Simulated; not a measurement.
## K on Ni(111): change of the work function

How does one ordered layer of K (fcc site) change the work function of Ni(111), and what dipole does each adsorbate carry?

Calculated with an electronic-structure code; plane-wave DFT, PBE, built-in PAW.

## 1. The starting structure

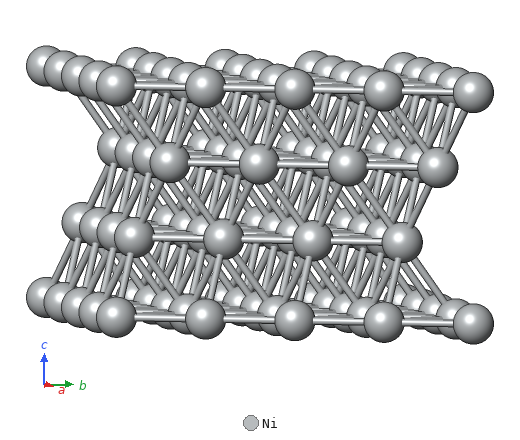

The starting structure, seen from the side, with the c axis up (nickel light grey). 4×4×1 cells are drawn. Some periodic images of atoms are drawn too.

The cell holds 4 atoms: 4 Ni. Cell: a = 2.489 Å, b = 2.489 Å, c = 24.097 Å, α = 90.0°, β = 90.0°, γ = 60.0°. Vacuum lies along c.

As a file:

```cif
data_structure
_symmetry_space_group_name_H-M 'P 1'
_symmetry_Int_Tables_number 1
_cell_length_a 2.4890
_cell_length_b 2.4890
_cell_length_c 24.0968
_cell_angle_alpha 90.000
_cell_angle_beta 90.000
_cell_angle_gamma 60.000
_cell_volume 129.28
loop_
_atom_site_label
_atom_site_type_symbol
_atom_site_fract_x
_atom_site_fract_y
_atom_site_fract_z
_atom_site_occupancy
Ni1 Ni 0.00000 0.00000 0.37349 1
Ni2 Ni 0.33333 0.33333 0.45783 1
Ni3 Ni 0.66667 0.66667 0.54217 1
Ni4 Ni 0.00000 0.00000 0.62651 1
```

## 2. The clean slab

The bare slab comes first, as the zero from which every change is counted. The two lowest layers are held at bulk places and the upper ones relax. The dipole correction removes the false field that a one-sided slab makes across the periodic vacuum, so each face gets a flat vacuum level of its own.

Contents of input.yaml:

```yaml
crystal:
  lattice:
    - [2.4890158698, 0.0, 0.0]
    - [1.2445079349, 2.1555509736, 0.0]
    - [0.0, 0.0, 24.0968188426]
  atoms:
    - { symbol: Ni, position: [0.0, 0.0, 0.3734932839], spin: 0.7 }
    - { symbol: Ni, position: [0.3333333333, 0.3333333333, 0.4578310946], spin: 0.7 }
    - { symbol: Ni, position: [0.6666666667, 0.6666666667, 0.5421689054], spin: 0.7 }
    - { symbol: Ni, position: [0.0, 0.0, 0.6265067161], spin: 0.7 }
magnetization:
  spin_polarized: true
kpoints:
  mp_grid: { grid: [12, 12, 1] }
hamiltonian:
  xc: pbe
scf:
  occupations: { method: fermi_dirac, width: 0.1 }
  convergence: { dr2_threshold: 1.0e-08 }
efield:
  axis: 3
  dipole_correction: true
  ramp_position: 0.97
  ramp_width: 0.06
relax:
  f_tol: 0.02
  max_steps: 60
  constraints: [{ sites: [0, 1] }]
output:
  write_potential: true
  write_density: true
  volumetric_format: npy
```

The run is started by

```bash
$ dft run input.yaml --threads 4 --pin off --max-ram 6144MiB --backend cpu --events-out ev --progress --plain --runs-dir out
```

Numbers of over 12 decimals in the logs are rounded to 6 here.

What it wrote:

```text
Engine: dft, aarch64-unknown-linux-gnu
Pseudopotentials: kind: paw
Pseudopotential: Ni, paw, valence charge 18, recommended cutoff 420 eV (normal), Ni.paw
Functional definition: PBE
  parameter kappa = 0.804
  parameter beta = 0.066725
  exchange = pbe_x(kappa = kappa, mu = beta*pi^2/3)
  correlation = pbe_c(beta = beta)
Crystal: 4 atoms, lattice volume = 129.284 Å³
Basis set: ecut = 420 eV, 2439 PW (Γ), exchange–correlation on 36×36×324 points (8 copies of the dense FFT grid, shifted against one another)
Bands: 45, of which v1, the nominal top of the filled ones, is band 36 counted from 1 (35 counted from 0)
Symmetry: 6 space group operations
k-points: 19 of 144 (time reversal used)
Non-local potential: Ni, projectors of the file, l = 0: 3, l = 1: 2, l = 2: 3, l = 3: 1
PAW form: soft (Blöchl's): semilocal exchange-correlation on the pseudo side does not see the compensation charge
PAW one-centre angular grid: Ni, 590 points (default); XC on 64 Gauss nodes
Initial density: superposition of atomic densities (neutral atoms: chi_scale 0, normalization atom)
Starting moments: Σ|m| = 2.8 μB on 4 of 4 sites
Initial wavefunctions: pseudopotential atomic-orbital guess
Functional: x = pbe(κ = 0.804, μ = 0.219515), c = pbe(β = 0.066725)
SCF iter   1: F=—  HF=-23353.905145 eV  |F-HF|=—  |Δ(HF+E_count)|=         —  Δρ=2.86e-2 (↑1.12e-2 ↓2.86e-2)  dr2=2.62e0  dr2_m=2.76e-1  M=2.997 μB ∫|m|=3.146 μB  β_m=1.00  ethr=3.10e-3  p=0.000 e·Å  D=3.58e-13 V/Å  ΔV_dip=-0.00 eV  dr2_dipole=4.80e-7  V_vac-E_F(+/−)=7.25/7.25 eV  ⟨swp⟩=10.9  Hψ=8806  notcnv=0  defer=16
Mixer restart at iter 1: flushing history
efield: sawtooth ramp at fractional position 0.9700 (set: `efield.ramp_position`, or a place that a band, a saddle search or an elastic batch's reference lends), width 0.0600; the density the first Hamiltonian is built on has a dipole p = 0.000 e·Å; the dipole correction subtracts the counter field D = 3.58e-13 V/Å, which shifts the + side's vacuum level by -0.00 eV against the − side's; the planar-averaged density in the ramp window peaks in size at 7.6e-6 e/Å³
preconditioner: auto → LDOS  [metal: Δε(μ)=0.005 eV  Ē_g=7.174 eV  σ=0.100 eV  W_gap=0.01  n_scr=18 (ndim 8)  ℏωp=20.7 eV  f_vac=0.604  D(μ)=7.90/eV (n_scr^D=102)]
spin=Collinear: LDOS preconditioning applied to the charge; magnetization (m = ρ↑ − ρ↓) channel mixes plain (no charge-response kernel on spin).
SCF iter   2: F=—  HF=-23354.537091 eV  |F-HF|=—  |Δ(HF+E_count)|=   6.32e-1  Δρ=1.21e-2 (↑1.21e-2 ↓9.37e-3)  dr2=4.70e-1  dr2_m=6.08e-3  M=2.950 μB ∫|m|=3.239 μB  β_m=0.32  ethr=3.10e-3  p=-0.000 e·Å  D=-1.18e-5 V/Å  ΔV_dip=0.00 eV  dr2_dipole=1.68e-7  V_vac-E_F(+/−)=6.45/6.45 eV  ⟨swp⟩=2.3  Hψ=2954  notcnv=0  defer=39
density mixer auto → msr1: a metal under ldos (density of states about μ 3.85 of a free-electron gas's, 18 screened modes)
SCF iter   3: F=—  HF=-23355.900692 eV  |F-HF|=—  |Δ(HF+E_count)|=    1.36e0  Δρ=6.31e-3 (↑6.31e-3 ↓4.98e-3)  dr2=1.22e-1  dr2_m=5.55e-3  M=2.942 μB ∫|m|=3.263 μB  β_m=0.52  ethr=6.53e-4  p=-0.000 e·Å  D=-2.38e-7 V/Å  ΔV_dip=0.00 eV  dr2_dipole=6.09e-9  V_vac-E_F(+/−)=6.01/6.01 eV  ⟨swp⟩=3.0  Hψ=2841  notcnv=0  defer=40
SCF iter   4: F=—  HF=-23357.393573 eV  |F-HF|=—  |Δ(HF+E_count)|=         —  Δρ=6.98e-3 (↑4.12e-3 ↓6.98e-3)  dr2=1.03e-1  dr2_m=3.75e-3  M=2.826 μB ∫|m|=3.215 μB  β_m=0.52  ethr=1.70e-4  p=-0.000 e·Å  D=-2.46e-6 V/Å  ΔV_dip=0.00 eV  dr2_dipole=3.12e-9  V_vac-E_F(+/−)=5.44/5.44 eV  ⟨swp⟩=3.7  Hψ=3872  notcnv=0  defer=38
SCF iter   5: F=—  HF=-23357.642354 eV  |F-HF|=—  |Δ(HF+E_count)|=   2.49e-1  Δρ=4.88e-3 (↑1.50e-3 ↓4.88e-3)  dr2=3.19e-2  dr2_m=5.57e-3  M=2.736 μB ∫|m|=3.135 μB  β_m=0.76  ethr=1.43e-4  p=0.000 e·Å  D=9.90e-7 V/Å  ΔV_dip=-0.00 eV  dr2_dipole=4.35e-9  V_vac-E_F(+/−)=5.26/5.26 eV  ⟨swp⟩=2.4  Hψ=2763  notcnv=0  defer=40
SCF iter   6: F=—  HF=-23357.693928 eV  |F-HF|=—  |Δ(HF+E_count)|=   5.16e-2  Δρ=2.88e-3 (↑1.47e-3 ↓2.88e-3)  dr2=1.26e-2  dr2_m=1.52e-3  M=2.669 μB ∫|m|=3.070 μB  β_m=0.86  ethr=4.44e-5  p=-0.000 e·Å  D=-5.87e-6 V/Å  ΔV_dip=0.00 eV  dr2_dipole=2.12e-8  V_vac-E_F(+/−)=5.15/5.15 eV  ⟨swp⟩=2.2  Hψ=2708  notcnv=0  defer=40
SCF iter   7: F=—  HF=-23357.694448 eV  |F-HF|=—  |Δ(HF+E_count)|=   5.20e-4  Δρ=2.31e-3 (↑1.35e-3 ↓2.31e-3)  dr2=9.68e-3  dr2_m=5.46e-4  M=2.662 μB ∫|m|=3.065 μB  β_m=0.72  ethr=1.75e-5  p=0.000 e·Å  D=1.37e-5 V/Å  ΔV_dip=-0.00 eV  dr2_dipole=5.02e-8  V_vac-E_F(+/−)=5.06/5.06 eV  ⟨swp⟩=2.7  Hψ=3609  notcnv=0  defer=46
SCF iter   8: F=—  HF=-23357.693229 eV  |F-HF|=—  |Δ(HF+E_count)|=   1.22e-3  Δρ=4.06e-4 (↑1.85e-4 ↓4.06e-4)  dr2=3.64e-4  dr2_m=1.71e-5  M=2.660 μB ∫|m|=3.064 μB  β_m=0.68  ethr=1.34e-5  p=-0.000 e·Å  D=-3.61e-6 V/Å  ΔV_dip=0.00 eV  dr2_dipole=1.02e-8  V_vac-E_F(+/−)=5.09/5.09 eV  ⟨swp⟩=2.0  Hψ=2577  notcnv=0  defer=48
SCF iter   9: F=—  HF=-23357.693190 eV  |F-HF|=—  |Δ(HF+E_count)|=   3.90e-5  Δρ=1.79e-4 (↑7.00e-5 ↓1.79e-4)  dr2=3.02e-5  dr2_m=1.70e-5  M=2.661 μB ∫|m|=3.067 μB  β_m=0.69  ethr=5.05e-7  p=0.000 e·Å  D=3.88e-6 V/Å  ΔV_dip=-0.00 eV  dr2_dipole=1.52e-8  V_vac-E_F(+/−)=5.09/5.09 eV  ⟨swp⟩=3.2  Hψ=3585  notcnv=0  defer=48
SCF iter  10: F=—  HF=-23357.693186 eV  |F-HF|=—  |Δ(HF+E_count)|=   3.73e-6  Δρ=5.06e-5 (↑4.30e-5 ↓5.06e-5)  dr2=1.84e-6  dr2_m=2.32e-6  M=2.661 μB ∫|m|=3.067 μB  β_m=0.80  ethr=4.19e-8  p=-0.000 e·Å  D=-3.65e-6 V/Å  ΔV_dip=0.00 eV  dr2_dipole=5.47e-9  V_vac-E_F(+/−)=5.08/5.08 eV  ⟨swp⟩=2.1  Hψ=2596  notcnv=0  defer=48
SCF iter  11: F=—  HF=-23357.693187 eV  |F-HF|=—  |Δ(HF+E_count)|=   9.69e-7  Δρ=2.04e-5 (↑1.28e-5 ↓2.04e-5)  dr2=6.04e-7  dr2_m=1.91e-7  M=2.661 μB ∫|m|=3.067 μB  β_m=0.87  ethr=2.55e-9  p=0.000 e·Å  D=7.85e-6 V/Å  ΔV_dip=-0.00 eV  dr2_dipole=2.85e-8  V_vac-E_F(+/−)=5.08/5.08 eV  ⟨swp⟩=2.1  Hψ=2536  notcnv=0  defer=48
SCF iter  12: F=—  HF=-23357.693187 eV  |F-HF|=—  |Δ(HF+E_count)|=   2.54e-7  Δρ=1.80e-5 (↑1.52e-5 ↓1.80e-5)  dr2=9.37e-7  dr2_m=1.72e-8  M=2.661 μB ∫|m|=3.067 μB  β_m=0.65  ethr=8.40e-10  p=-0.000 e·Å  D=-1.24e-5 V/Å  ΔV_dip=0.00 eV  dr2_dipole=7.49e-8  V_vac-E_F(+/−)=5.08/5.08 eV  ⟨swp⟩=2.4  Hψ=3336  notcnv=0  defer=48
SCF iter  13: F=—  HF=-23357.693187 eV  |F-HF|=—  |Δ(HF+E_count)|=   2.15e-7  Δρ=3.06e-6 (↑2.12e-6 ↓3.06e-6)  dr2=3.80e-8  dr2_m=2.53e-9  M=2.661 μB ∫|m|=3.067 μB  β_m=0.82  ethr=8.40e-10  p=-0.000 e·Å  D=-2.07e-6 V/Å  ΔV_dip=0.00 eV  dr2_dipole=9.62e-9  V_vac-E_F(+/−)=5.08/5.08 eV  ⟨swp⟩=2.1  Hψ=2509  notcnv=0  defer=48
[...]
density mixer auto → msr1: a metal under ldos (density of states about μ 3.54 of a free-electron gas's, 18 screened modes)
SCF iter   3: F=—  HF=-23357.695252 eV  |F-HF|=—  |Δ(HF+E_count)|=   3.46e-6  Δρ=3.61e-4 (↑3.61e-4 ↓2.26e-4)  dr2=1.98e-4  dr2_m=3.76e-5  M=2.664 μB ∫|m|=3.069 μB  β_m=0.44  ethr=1.15e-6  p=0.001 e·Å  D=1.05e-3 V/Å  ΔV_dip=-0.03 eV  dr2_dipole=3.96e-5  V_vac-E_F(+/−)=5.05/5.08 eV  ⟨swp⟩=1.8  Hψ=2160  notcnv=0  defer=48
SCF iter   4: F=—  HF=-23357.695307 eV  |F-HF|=—  |Δ(HF+E_count)|=   5.46e-5  Δρ=1.71e-4 (↑1.71e-4 ↓1.57e-4)  dr2=3.30e-5  dr2_m=2.06e-5  M=2.663 μB ∫|m|=3.067 μB  β_m=0.46  ethr=2.74e-7  p=0.001 e·Å  D=8.26e-4 V/Å  ΔV_dip=-0.02 eV  dr2_dipole=2.45e-8  V_vac-E_F(+/−)=5.06/5.08 eV  ⟨swp⟩=1.5  Hψ=1942  notcnv=0  defer=48
SCF iter   5: F=—  HF=-23357.695322 eV  |F-HF|=—  |Δ(HF+E_count)|=   1.50e-5  Δρ=7.39e-5 (↑5.22e-5 ↓7.39e-5)  dr2=5.11e-6  dr2_m=4.02e-6  M=2.662 μB ∫|m|=3.067 μB  β_m=0.61  ethr=4.58e-8  p=0.000 e·Å  D=6.00e-4 V/Å  ΔV_dip=-0.01 eV  dr2_dipole=8.35e-7  V_vac-E_F(+/−)=5.07/5.08 eV  ⟨swp⟩=2.2  Hψ=2990  notcnv=0  defer=48
SCF iter   6: F=—  HF=-23357.695328 eV  |F-HF|=—  |Δ(HF+E_count)|=   6.07e-6  Δρ=4.54e-5 (↑4.33e-5 ↓4.54e-5)  dr2=5.56e-6  dr2_m=7.72e-7  M=2.661 μB ∫|m|=3.066 μB  β_m=0.57  ethr=7.10e-9  p=0.000 e·Å  D=4.49e-4 V/Å  ΔV_dip=-0.01 eV  dr2_dipole=1.55e-7  V_vac-E_F(+/−)=5.07/5.08 eV  ⟨swp⟩=3.1  Hψ=3523  notcnv=0  defer=48
SCF iter   7: F=—  HF=-23357.695328 eV  |F-HF|=—  |Δ(HF+E_count)|=   4.71e-7  Δρ=2.52e-5 (↑2.52e-5 ↓1.49e-5)  dr2=2.59e-6  dr2_m=2.45e-7  M=2.661 μB ∫|m|=3.065 μB  β_m=0.52  ethr=7.10e-9  p=0.000 e·Å  D=3.65e-4 V/Å  ΔV_dip=-0.01 eV  dr2_dipole=9.20e-7  V_vac-E_F(+/−)=5.07/5.08 eV  ⟨swp⟩=2.1  Hψ=2796  notcnv=0  defer=48
SCF iter   8: F=—  HF=-23357.695328 eV  |F-HF|=—  |Δ(HF+E_count)|=   1.09e-7  Δρ=1.02e-5 (↑9.83e-6 ↓1.02e-5)  dr2=4.19e-8  dr2_m=1.01e-7  M=2.661 μB ∫|m|=3.065 μB  β_m=0.69  ethr=3.59e-9  p=0.000 e·Å  D=3.80e-4 V/Å  ΔV_dip=-0.01 eV  dr2_dipole=2.31e-9  V_vac-E_F(+/−)=5.07/5.08 eV  ⟨swp⟩=2.4  Hψ=2348  notcnv=0  defer=48
SCF iter   9: F=—  HF=-23357.695329 eV  |F-HF|=—  |Δ(HF+E_count)|=   1.88e-7  Δρ=4.90e-6 (↑4.06e-6 ↓4.90e-6)  dr2=1.37e-7  dr2_m=1.16e-8  M=2.660 μB ∫|m|=3.065 μB  β_m=0.62  ethr=5.82e-11  p=0.000 e·Å  D=3.76e-4 V/Å  ΔV_dip=-0.01 eV  dr2_dipole=2.32e-9  V_vac-E_F(+/−)=5.07/5.08 eV  ⟨swp⟩=3.1  Hψ=3692  notcnv=0  defer=48
SCF iter  10: F=—  HF=-23357.695329 eV  |F-HF|=—  |Δ(HF+E_count)|=   1.71e-9  Δρ=2.50e-6 (↑2.50e-6 ↓2.28e-6)  dr2=2.54e-8  dr2_m=3.15e-9  M=2.660 μB ∫|m|=3.065 μB  β_m=0.56  ethr=5.82e-11  p=0.000 e·Å  D=3.70e-4 V/Å  ΔV_dip=-0.01 eV  dr2_dipole=7.77e-9  V_vac-E_F(+/−)=5.07/5.08 eV  ⟨swp⟩=2.3  Hψ=3260  notcnv=0  defer=48
SCF iter  11: F=—  HF=-23357.695329 eV  |F-HF|=—  |Δ(HF+E_count)|=   4.01e-9  Δρ=1.37e-6 (↑1.37e-6 ↓1.25e-6)  dr2=3.06e-9  dr2_m=1.07e-9  M=2.660 μB ∫|m|=3.065 μB  β_m=0.56  ethr=3.52e-11  p=0.000 e·Å  D=3.74e-4 V/Å  ΔV_dip=-0.01 eV  dr2_dipole=4.16e-10  V_vac-E_F(+/−)=5.07/5.08 eV  ⟨swp⟩=2.0  Hψ=2494  notcnv=0  defer=48
SCF iter  12: F=—  HF=-23357.695329 eV  |F-HF|=—  |Δ(HF+E_count)|=  2.91e-11  Δρ=9.58e-7 (↑9.58e-7 ↓4.74e-7)  dr2=1.32e-9  dr2_m=5.62e-10  M=2.660 μB ∫|m|=3.065 μB  β_m=0.78  ethr=4.26e-12  p=0.000 e·Å  D=3.75e-4 V/Å  ΔV_dip=-0.01 eV  dr2_dipole=6.95e-11  V_vac-E_F(+/−)=5.07/5.08 eV  ⟨swp⟩=2.1  Hψ=2475  notcnv=0  defer=48
SCF iter  13: F=—  HF=-23357.695329 eV  |F-HF|=—  |Δ(HF+E_count)|=   1.55e-9  Δρ=2.67e-6 (↑4.00e-7 ↓2.67e-6)  dr2=1.68e-8  dr2_m=1.71e-9  M=2.660 μB ∫|m|=3.065 μB  β_m=0.89  ethr=1.84e-12  p=0.000 e·Å  D=3.77e-4 V/Å  ΔV_dip=-0.01 eV  dr2_dipole=1.69e-11  V_vac-E_F(+/−)=5.07/5.08 eV  ⟨swp⟩=2.1  Hψ=2451  notcnv=0  defer=48
SCF iter  14: F=-23357.695329 eV  HF=-23357.695329 eV  |F-HF|=3.21e-9  |Δ(HF+E_count)|=  6.80e-10  Δρ=9.79e-7 (↑4.19e-7 ↓9.79e-7)  dr2=3.30e-9  dr2_m=1.18e-10  M=2.660 μB ∫|m|=3.065 μB  ethr=1.84e-12  p=0.000 e·Å  D=3.78e-4 V/Å  ΔV_dip=-0.01 eV  dr2_dipole=6.52e-10  V_vac-E_F(+/−)=5.07/5.08 eV  ⟨swp⟩=6.4  Hψ=10591  notcnv=0
SCF 3 converged in 14 iterations: F = -23357.695329 eV  dr2 = 3.30e-9
relax step   3: F+E_penalty+E_count = -23357.69532856 eV  Δ(F+E_penalty+E_count) = -7.169e-4 eV  max|allowed force component| = 2.492e-3 eV/Å  Δτ_max = 0.0193 Å  (14 SCF iters, accepted)
NSCF: frozen V_eff on 19 k-points
the band table was solved once a step of the walk had ended and its energy, with any forces and stress, was formed, with the checks that follow a solve (9205 applications of the Hamiltonian). They found nothing against the state; the energy, forces and stress were not computed again (output.eigenvalues in the input reference)
WARN: The output density's exchange-correlation potential varies sharply where the density is thin. Do not read a vacuum level from v_tot or v_xc, or from such a field of the output density. On a cell that repeats whose density bears no net charge and no dipole along the vacuum's axis use v_es (v_loc + v_h of the components); under efield.dipole_correction with no amplitude use v_es + v_field, which holds any externa [...]
SCF converged after 14 iterations
Magnetization: 2.6604 μB (37.3302 up, 34.6698 down)
Absolute magnetization: 3.0681 μB (∫|ρ↑−ρ↓|, with the PAW one-centre terms)
Spin contamination: 0.0397 ħ² per cell (⟨S²⟩ above its minimum at these occupations)
Per-site moments (μB) at R_I (Å): [(0.697093, 1.026719), (0.715500, 1.024444), (0.716982, 1.017614), (0.700575, 1.017614)]
Free energy (F): -23357.695329 eV
Harris-Foulkes:  -23357.695329 eV  (|F-HF|=3.21e-9)
Internal energy: -23357.459514 eV  (E = F + TS)
E sigma→0 (E₀):  -23357.577421 eV
Entropy (-TS):   -0.235815 eV (-58.954 meV/atom)
Fermi energy:    2.806611 eV
Dipole field:    D = 0.000421 V/Å  (p = 0.000301 e·Å, saw-weighted, corrected)
Work function:   Φ+ = 5.0720 eV   Φ− = 5.0821 eV
Levels:          The Fermi level and band energies are counted from a zero that moves with the ramp; work functions are not
--- Per-component energies (eV) ---
  E_band       = -2233.047899
  E_kinetic    = 1126.070205
  E_local      = -172553.849253  (includes V_loc(G=0)·N_el)
  E_nonlocal   = 2547.333315
  E_hartree    = 84594.355763
  E_xc         = -336.334421
  E_vxc        = -433.429845  (∫ρ·V_xc dr)
  E_paw        = -6522.740077  (= ΣΔE_a)
  E_vpaw       = -2107.890493  (= ΣTr[D̂ρ^β])
  E_aug_tail   = 0.002094  (compensation charges beyond the density's cutoff)
  E_efield     = 0.000000  (sawtooth field / dipole correction)
  E_vefield    = 0.000308  (∫n·V_field dr)
  E_ewald      = 67787.702860
  E_smearing   = -0.235815  (= −TS)
  E_closure    = -0.000000  (closes the sum)
  Σ components = -23357.695329   (vs F -23357.695329, Δ=0.00e0)
--- Forces (eV/Å), atoms counted from 1 ---
  atom   1  Ni    -0.00000000    -0.00000000     0.14360150
  atom   2  Ni    -0.00000000     0.00000000    -0.14452133
  atom   3  Ni     0.00000000     0.00000000    -0.00158587
  atom   4  Ni    -0.00000000     0.00000000     0.00249198
  max |Σ_I F_I| component: 1.37e-5 eV/Å
--- Band table (eV; the first three rows and the last of 38) ---
  k-point 0 ↑: bands = [... 32 lower, 1.4980, 1.6464, 1.6464, 2.0208, 2.0208, 2.1301, 2.1788, 2.1788, ... 5 higher]
  k-point 1 ↑: bands = [... 32 lower, 1.4402, 1.5080, 1.6627, 1.6938, 1.8504, 2.0182, 2.1827, 2.7997, ... 5 higher]
  k-point 2 ↑: bands = [... 32 lower, 1.2167, 1.3936, 1.5035, 1.6730, 2.0108, 2.1822, 2.1914, 3.6577, ... 5 higher]
  k-point 18 ↓: bands = [... 32 lower, 2.7441, 2.8850, 2.8850, 2.8927, 7.8453, 8.0826, 8.0958, 8.8517, ... 5 higher]
--- Relaxed structure (3 steps of the walk, 3 accepted, 0 SCFs on fresh bases) ---
  F+E_penalty+E_count = -23357.69532856 eV   max|allowed force component| = 2.492e-3 eV/Å
  atoms:
    - { symbol: Ni, position: [0.0, 0.0, 0.373493] }
    - { symbol: Ni, position: [0.333333, 0.333333, 0.4578310946] }
    - { symbol: Ni, position: [0.666667, 0.666667, 0.541888] }
    - { symbol: Ni, position: [0, 0.0, 0.625102] }
```

The job ended after 23 s (4 threads of Arm Neoverse V2, shared host; peak memory 0.52 GiB).

Step by step:

```csv
step,energy less that of the first step (eV),largest force component (eV/Å)
1,0.0000,0.1468
2,-0.0014,0.0868
3,-0.0021,0.0025
```

The run keeps the 6 symmetry operations that it works with, so distortions that break them were not tested.

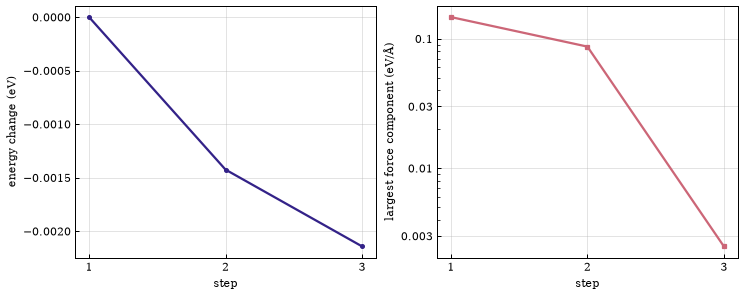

Energy and largest force along the relaxation.

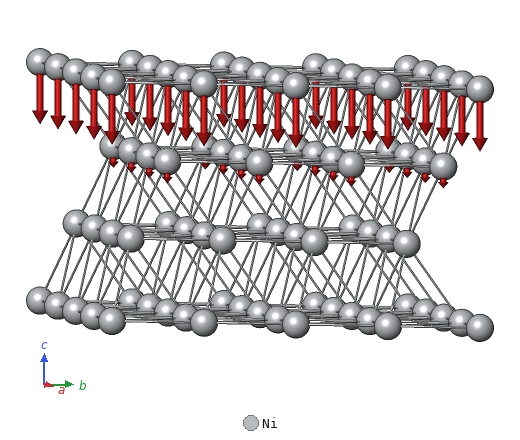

Displacements in the relaxation, exaggerated; the longest in the cell stands for 0.03 Å. 4×4×1 cells are drawn. Some periodic images of atoms are drawn too.

The atoms that moved most (Å):

```csv
atom,dx,dy,dz,length
Ni4,0.000,0.000,-0.034,0.034
Ni3,0.000,0.000,-0.007,0.007
```

Final coordinates:

```xyz
4
Lattice="2.4890 0.0000 0.0000 1.2445 2.1556 0.0000 0.0000 0.0000 24.0968" Properties=species:S:1:pos:R:3
Ni    0.0000    0.0000    9.0000
Ni    1.2445    0.7185   11.0323
Ni    2.4890    1.4370   13.0578
Ni    0.0000    0.0000   15.0630
```

This step gave:

```
energy at zero smearing   : -23357.5774 eV
total moment              : 2.660 μB
site moments              : 0.6971, 0.7155, 0.7170, 0.7006 μB
work function, upper face : 5.072 eV
dipole along the normal   : 3.01e-4 e·Å
```

Running mean over 2.032 Å of the planar mean; the ramp of the sawtooth is left out. The electron's electrostatic potential energy less the Fermi level by z:

```csv
z (Å),electron's electrostatic potential energy less the Fermi level (eV)
3,5.08
4,5.08
5,5.08
6,5.03
7,4.40
8,-3.19
9,-10.0
10,-10.3
11,-10.4
12,-10.5
13,-10.4
14,-10.6
15,-10.2
16,-3.97
17,4.26
18,5.01
19,5.07
20,5.07
21,5.07
```

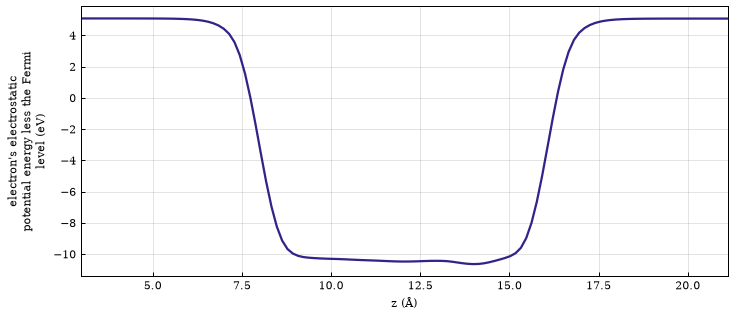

Electron's electrostatic potential energy less the Fermi level against z.

(Part 1 of 3 ends here.)

[Logs are printed without paths, hosts, clocks, repeated set-up lines and the standing remarks that a program may print on its own settings, such as how far it seeks lower states.]

[Hosts, paths, dates, database ids (printed as entryN), source tags and the programs' standing remarks are cut or masked in the printed files.]

[Maps of the electrostatic potential energy from the program leave out the sawtooth potential of an applied field or a dipole correction, so their vacuum need not be flat; planar profiles and work functions include it.]
